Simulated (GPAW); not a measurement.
# Sb chain with one Li atom in line: one junction, four ways to compute it

The conductance of a Sb chain with one Li atom in line at zero bias, for electrons of each energy, on one geometry (GPAW), by PBE and DZP basis; PBE and SZP basis; PBE and SZ basis; LDA and DZP basis. SZ, SZP and DZP are atomic-orbital bases of growing size. The atoms stand where they were built, without relaxation. Spin–orbit coupling is left out. Both spins are treated alike.

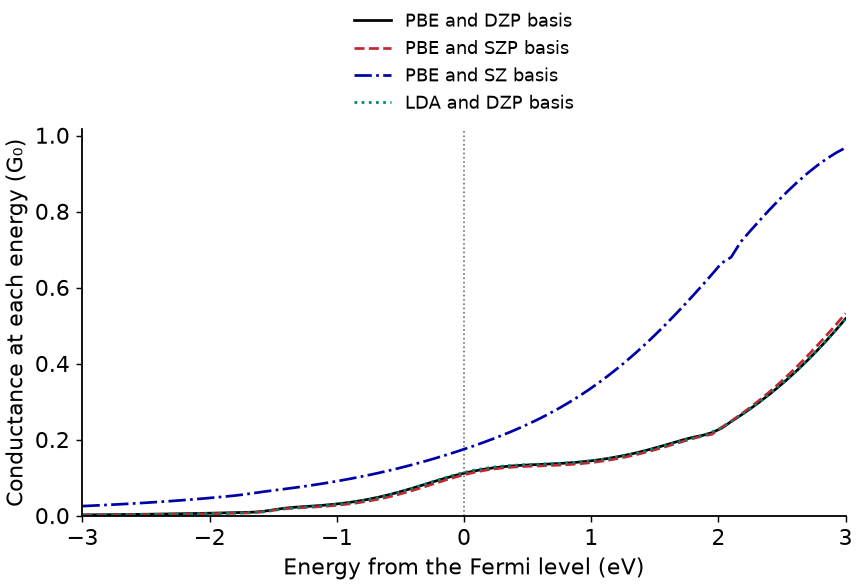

| run | conductance at the Fermi level (G₀ = 2e²/h) |
| --- | --- |
| PBE and DZP basis | 0.112 |
| PBE and SZP basis | 0.108 |
| PBE and SZ basis | 0.175 |
| LDA and DZP basis | 0.114 |

At the Fermi level the largest conductance, 0.175 G₀ (PBE and SZ basis), is 1.6 times the smallest, 0.108 G₀ (PBE and SZP basis). The largest difference from the first one anywhere in the window is 0.49 G₀.

Wall times in the study that this comes from, which may hold more runs than are used here (GPAW, transmission, LiSb8, 9 atoms, k-mesh 1×1×3, transverse mesh 1×1), all on 1 thread of Arm Neoverse V2, shared host:

| level | basis | wall time |
| --- | --- | --- |
| PBE, LCAO | dzp | 22 s |
| PBE, LCAO | szp(dzp) | 18 s |
| PBE, LCAO | sz(dzp) | 15 s |
| LDA, LCAO | dzp | 18 s |
